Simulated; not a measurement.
# [NO2]+ (SMILES O=[N+]=O) at 6 levels

Wanted: a comparison of 6 runs (B2PLYP/STO-3G, CAM-B3LYP/STO-3G, r2SCAN0/STO-3G, CCSD(T)/STO-3G, UCCSD(T)/STO-3G, FCI/STO-3G) of [NO2]+. 

Program for the calculation: unnamed code.

## 1. The structure to begin with

[NO2]+ has 3 atoms, charge +1, and is taken as a singlet. SMILES: `O=[N+]=O`. The N2–O1 distance was set to 2.220 Å, away from the relaxed value. At this shape the atoms don't form one bonded unit as the SMILES string has it.

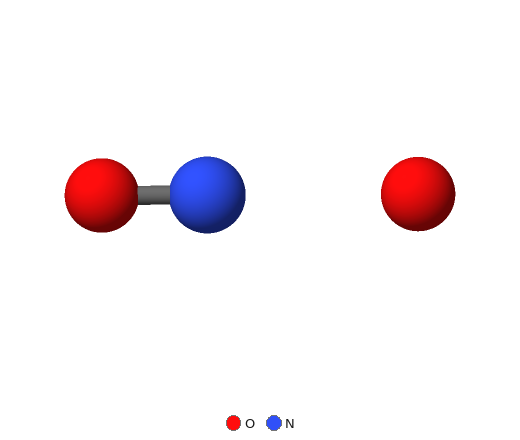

Viewed from a chosen angle; oxygen red, nitrogen blue.

## 2. A single-point energy at B2PLYP/STO-3G (run 1)

The input, in.yaml:

```yaml
crystal:
  periodic: [false, false, false]
  atoms:
    - symbol: O
      position_ang: [-1.145975, 1.854090, -0.419169]
    - symbol: "N"
      position_ang: [-0.000010, -0.000010, -0.000000]
    - symbol: O
      position_ang: [0.572990, -0.927010, 0.209580]
basis:
  gaussian:
    orbitals: STO-3G
hamiltonian:
  xc: {name: B2PLYP}
accuracy: high
total_charge: 1
correlation:
  frozen_orbitals: {"N": 1, O: 1}
```

The run is started by

```console
$ dft run in.yaml --threads 1 --pin off --max-ram 3480MiB --events-out events.jsonl --progress --plain --runs-dir runs
```

The log of the run:

```text
Warning: RAYON_NUM_THREADS=1 ignored (pool sized by the plan → 1); use --threads N
Functional definition: B2PLYP
  name "B2PLYP"
  parameter a = 0.53
  parameter c = 0.27
  exchange = (1 - a)*b88_x + a*exact_x
  correlation = (1 - c)*lyp_c + c*(mp2_os + mp2_ss)
237 factors; integrals over basis functions are off by at most 3.2e-8 eV
mean field evaluation 1: about -5479.3279 eV, gradient 2.1e1 eV
mean field evaluation 2: about -5479.3091 eV, gradient 2.1e1 eV
mean field evaluation 4: about -5479.4781 eV, gradient 2.5e1 eV
mean field evaluation 8: about -5481.5642 eV, gradient 3.3e0 eV
mean field evaluation 16: about -5481.7055 eV, gradient 1.0e-2 eV
mean field evaluation 32: about -5481.5163 eV, gradient 1.5e0 eV
mean field -5481.70539041 eV, -201.4489574641 hartree, gradient 1.3e-8 eV, S^2 0.000000; 6 other end points of the search recorded, 0 dependent functions left out; unrestricted orbitals would lower it
3 core orbitals not correlated: weight in the atoms' cores, before any rotation towards them, 1.000 or more for the frozen orbitals, at most 0.000 for the correlated occupied ones
reference -5481.70540143 eV, -201.4489578692 hartree; 8, 8 occupied and 4, 4 virtual orbitals, 237 factors
second order -8.33343018 eV of doubles, -0.00000000 eV of singles
Total energy: -5483.95542758 eV, -201.5316448050 hartree
```

Run time: 1.7 s. Hardware: 1 thread of Intel Xeon Platinum 8488C (Sapphire Rapids), shared host.

## 3. The energy at CAM-B3LYP/STO-3G (run 2)

The input, input.yaml:

```yaml
crystal:
  periodic: [false, false, false]
  atoms:
    - {symbol: O, position_ang: [-1.145975, 1.854090, -0.419169]}
    - {symbol: "N", position_ang: [-0.000010, -0.000010, -0.000000]}
    - {symbol: O, position_ang: [0.572990, -0.927010, 0.209580]}
basis:
  gaussian:
    orbitals: STO-3G
accuracy: high
hamiltonian:
  xc: {name: CAM-B3LYP}
total_charge: 1
```

The run is started by

```console
$ dft run input.yaml --threads 1 --pin off --max-ram 3480MiB --events-out events.jsonl --progress --plain --runs-dir runs
```

The log of the run:

```text
Warning: RAYON_NUM_THREADS=1 ignored (pool sized by the plan → 1); use --threads N
Functional definition: CAM-B3LYP
  name "CAM-B3LYP"
  parameter alpha = 0.19
  parameter beta = 0.46
  parameter omega = 0.33/bohr
  parameter ac = 0.81
  exchange = (1 - alpha - beta)*b88_x + beta*b88_x_sr(omega) + alpha*exact_x + beta*exact_x_lr(omega)
  correlation = (1 - ac)*vwn5_c + ac*lyp_c
237 factors; integrals over basis functions are off by at most 3.2e-8 eV
125 factors; integrals over basis functions are off by at most 1.0e-9 eV
mean field evaluation 1: about -5484.5562 eV, gradient 1.9e1 eV
mean field evaluation 2: about -5320.3858 eV, gradient 6.9e1 eV
mean field evaluation 4: about -5483.5739 eV, gradient 2.3e1 eV
mean field evaluation 8: about -5487.1838 eV, gradient 7.6e-3 eV
mean field evaluation 16: about -5486.8993 eV, gradient 2.1e0 eV
mean field evaluation 32: about -5487.1097 eV, gradient 8.8e-1 eV
mean field -5487.15472950 eV, -201.6492169822 hartree, gradient 3.2e-8 eV, S^2 0.000000; 5 other end points of the search recorded, 0 dependent functions left out
reference -5487.15473782 eV, -201.6492172877 hartree; 11, 11 occupied and 4, 4 virtual orbitals, 237 factors
Total energy: -5487.15473782 eV, -201.6492172877 hartree
```

Wall time 1.3 s (1 thread of Intel Xeon Platinum 8488C (Sapphire Rapids), shared host).

Run 3 isn't shown in full; the table further down has it.

## 4. The energy at CCSD(T)/STO-3G (run 4)

The input, job.yaml:

```yaml
crystal:
  periodic: [false, false, false]
  atoms:
    - symbol: O
      position_ang: [-1.145975, 1.854090, -0.419169]
    - symbol: N
      position_ang: [-0.000010, -0.000010, -0.000000]
    - symbol: O
      position_ang: [0.572990, -0.927010, 0.209580]
basis:
  gaussian: {orbitals: STO-3G}
total_charge: 1
correlation: {method: ccsd_t, frozen_orbitals: {"N": 1, O: 1}}
accuracy: high
scf: {omitted_lower_state_checks: [cluster_reference, increment]}
```

The run is started by

```console
$ dft run job.yaml --threads 1 --pin off --max-ram 3480MiB --events-out events.jsonl --progress --plain --runs-dir runs
```

The log of the run:

```text
Warning: RAYON_NUM_THREADS=1 ignored (pool sized by the plan → 1); use --threads N
[... 13 lines left out ...]
3 core orbitals not correlated: weight in the atoms' cores, before any rotation towards them, 1.000 or more for the frozen orbitals, at most 0.000 for the correlated occupied ones
[... 101 lines left out ...]
Total energy: -5471.92608357 eV, -201.0895745665 hartree
Checks for a lower state left out: cluster_reference, increment
```

Wall time 0.26 s (1 thread of Intel Xeon Platinum 8488C (Sapphire Rapids), shared host).

Run 5 isn't shown in full; the table further down has it.

## 5. A single-point energy at FCI/STO-3G (run 6)

The input, job.yaml:

```yaml
crystal:
  periodic: [false, false, false]
  atoms:
    - {symbol: O, position_ang: [-1.145975, 1.854090, -0.419169]}
    - {symbol: N, position_ang: [-0.000010, -0.000010, -0.000000]}
    - {symbol: O, position_ang: [0.572990, -0.927010, 0.209580]}
basis:
  gaussian: {orbitals: STO-3G}
total_charge: 1
correlation: {method: fci, frozen_orbitals: {"N": 1, O: 1}}
accuracy: high
```

The run is started by

```console
$ dft run job.yaml --threads 1 --pin off --max-ram 3480MiB --events-out events.jsonl --progress --plain --runs-dir runs
```

The log of the run:

```text
Warning: RAYON_NUM_THREADS=1 ignored (pool sized by the plan → 1); use --threads N
Functional definition: HF
  name "HF"
  exchange = exact_x
  correlation = 0
237 factors; integrals over basis functions are off by at most 3.2e-8 eV
mean field evaluation 1: about -5462.4108 eV, gradient 2.9e1 eV
mean field evaluation 2: about -5462.4330 eV, gradient 2.9e1 eV
mean field evaluation 4: about -5465.5673 eV, gradient 7.3e0 eV
mean field evaluation 8: about -5465.7002 eV, gradient 2.7e-3 eV
mean field evaluation 16: about -5465.5059 eV, gradient 4.3e-3 eV
mean field evaluation 32: about -5465.5967 eV, gradient 9.6e-1 eV
mean field -5465.70016076 eV, -200.8607761232 hartree, gradient 3.2e-8 eV, S^2 0.000000; 7 other end points of the search recorded, 0 dependent functions left out; unrestricted orbitals would lower it
mean field evaluation 64: about -5468.1842 eV, gradient 1.7e-1 eV
determinant -5465.70016076 eV, -200.8607761232 hartree, with singles and doubles -5471.34684205 eV, -201.0682878332 hartree
determinant -5465.50477397 eV, -200.8535957913 hartree, with singles and doubles -5471.19337058 eV, -201.0626478609 hartree
determinant -5465.70016076 eV, -200.8607761232 hartree, with singles and doubles -5471.75440505 eV, -201.0832654973 hartree
determinant -5465.50477397 eV, -200.8535957913 hartree, with singles and doubles -5471.62660452 eV, -201.0785689144 hartree
unrestricted determinant -5468.18699190 eV, -200.9521654821 hartree, S^2 1.1829
3 core orbitals not correlated: weight in the atoms' cores, before any rotation towards them, 1.000 or more for the frozen orbitals, at most 0.000 for the correlated occupied ones
reference -5465.70016076 eV, -200.8607761232 hartree; 8, 8 occupied and 4, 4 virtual orbitals, 237 factors
state -5472.00023219 eV, -201.0922994781 hartree
Total energy: -5472.00023219 eV, -201.0922994781 hartree
```

It took 1.7 s on 1 thread of Intel Xeon Platinum 8488C (Sapphire Rapids), shared host; peak memory 0.097 GiB.

## 6. The series

```tsv
run	level	frozen core orbitals	energy (Eh)	wall time
1	B2PLYP/STO-3G	3	-201.531645	1.7 s
2	CAM-B3LYP/STO-3G	–	-201.649217	1.3 s
3	r2SCAN0/STO-3G	–	-201.654747	2.3 s
4	CCSD(T)/STO-3G	3	-201.089575	0.26 s
5	UCCSD(T)/STO-3G	3	-201.181929	2.2 s
6	FCI/STO-3G	3	-201.092299	1.7 s
```

## 7. Outcome

| quantity | value |
| --- | --- |
| run 6: total energy | -201.09230 Eh |
| run 6: correlation energy (3 core orbitals frozen) | -231.5 mEh |

In words: Against full CI in this basis: CCSD(T) +2.7 mEh; UCCSD(T) -89.6 mEh. Totals of different functionals can't be ranked against each other. In run 5 the T1 diagnostic is large, so a single reference may not serve. In runs 1, 2, 3, 4, 5, 6 the basis is minimal, so dipoles, gaps and forces are rough. Spin contamination of the reference: run 5 ⟨S²⟩ = 1.18. Values this far off mean a mixture of spin states, so those rows aren't the state named. All runs together took 9.4 s, the longest 2.3 s.
